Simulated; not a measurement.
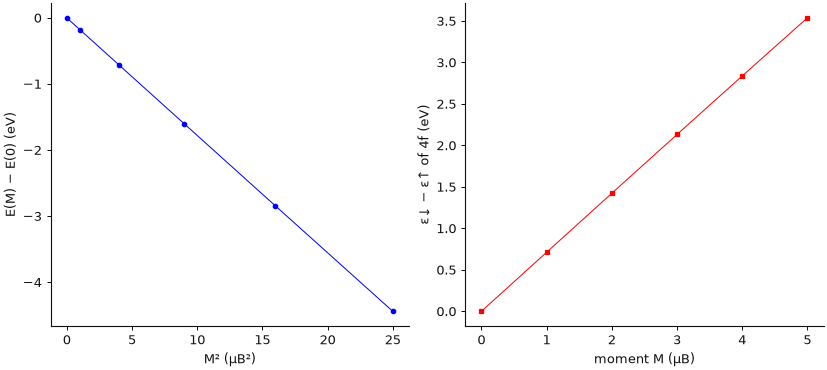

For Tb in [Xe] 4f9 6s2, the spin moment of the 4f shell is fixed at a series of values. Theory: scalar-relativistic Kohn-Sham, PBEsol, spin-polarised, spherical densities, finite nucleus (computed with the in-house radial solver). The plot shows the energy and the exchange splitting.

### What is the spin-polarisation energy, and which exchange integral follows?

The energy falls with the moment, to −4.44 eV at M = 5 μB, the largest moment run, in line with Hund's first rule (at fractional spins the functional's fractional-spin error adds to the fall). A fit E = −I M²/4 gives an exchange integral I of about 0.71 eV, and the exchange splitting grows nearly in proportion to M, to 3.54 eV (0.71 eV per μB).

Cost: 6 timed runs behind this needed 0.19 to 0.23 s of wall time each (median 0.21 s), on one thread (processor not recorded).
